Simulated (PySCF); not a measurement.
## Electronic structure of C2H8AlBCl2O (SMILES C[O+]([AlH3-])CB(Cl)Cl) in real space

The calculation's input:

```
{"job": {"kind": "uv", "xc": "CAM-B3LYP", "basis": "def2-SVPD", "ip": true}, "charge": 0, "multiplicity": 1}
C     -0.327638     1.492328    -0.584391
O     -0.369121     0.264311     0.124219
Al    -1.869129    -1.030879    -0.178674
C      0.782253    -0.036482     0.904683
B      2.007533    -0.635694     0.114529
Cl     3.480556    -0.928944     1.001868
Cl     1.897212    -1.037018    -1.571724
H     -0.249764     2.331331     0.125289
H      0.520494     1.504582    -1.285881
H     -1.265210     1.574935    -1.147799
H     -1.286408    -2.194552     0.763447
H     -1.782031    -1.221574    -1.767961
H     -3.097122    -0.153607     0.365721
H      0.469796    -0.799127     1.639287
H      1.073593     0.853501     1.490746
```

Run with:

```sh
OMP_NUM_THREADS=1 python probes_run.py task.json out
```

Geometry: PBE0-D3(BJ)/def2-SVP.

The calculation used CAM-B3LYP/def2-SVPD, SCF density, gas phase in PySCF.

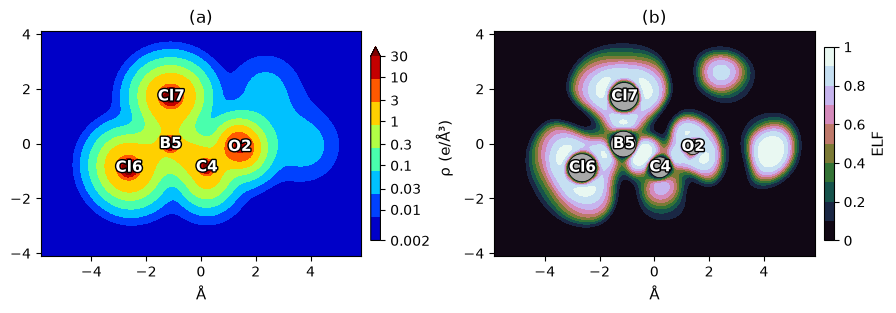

Figure 1. (a) total electron density; (b) electron localisation function on the plane of atoms C4, B5 and Cl7. Grey discs cover the atomic cores in the ELF map.

**Interpret the plot.**

The plane passes through O, C, B and Cl nuclei.
C–O (1.42 Å): the density is about 2 e/Å³ at the midpoint, with its minimum of 1.6 e/Å³ about 0.5 Å from C; the ELF peaks at about 0.90 between the atoms; a shared but strongly polarised pair.
C–B (1.58 Å): ρ at the midpoint is about 1.5 e/Å³; the ELF peaks at about 1 between the atoms, as expected for a shared electron pair.
B–Cl (1.74 Å): ρ is about 1.4 e/Å³ halfway; the ELF peaks at about 0.90 between the atoms, as expected for a polar covalent bond.
The ELF also peaks beside Cl6, O2 and Cl7, away from the bonds: lone-pair regions.

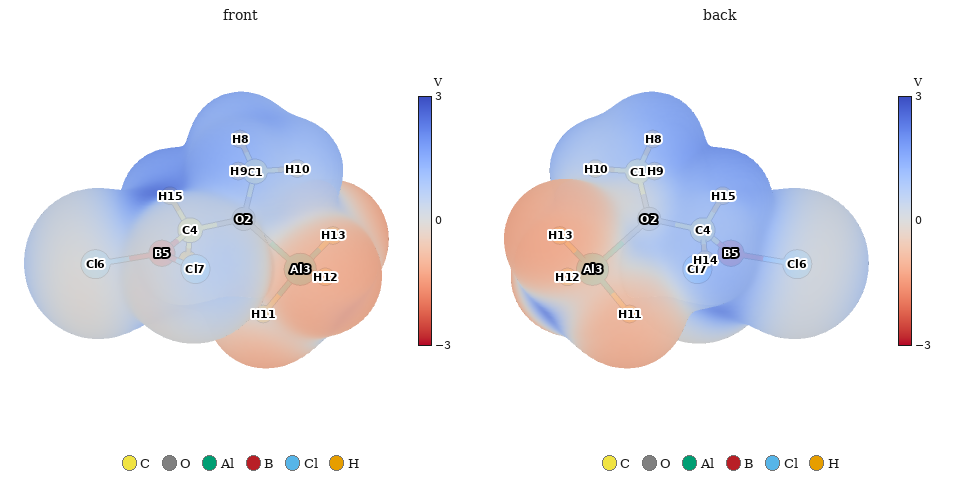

Figure 2. The electrostatic potential painted on the density surface at 0.002 e/bohr³, seen from the front and from behind; the colour scale runs from red (negative) to blue (positive).

**Where is the surface potential most negative and most positive?**

The most negative region (about −1.2 V) lies over H12 and H13, the most positive (about +2.2 V) over B5. Cl6 shows a σ-hole: about +0.7 V at the tip opposite its bond, against about +0.2 V on its flanks. Cl7 shows a σ-hole: about +0.6 V at the tip opposite its bond, against about +0.2 V on its flanks.

Timing: the TDDFT CAM-B3LYP/def2-SVPD run behind this (15 atoms in its input) needed 4.4 min of wall time on one thread of AMD EPYC 7R43, with a peak memory of 1 GiB. The host was shared with other jobs, which can slow a run.
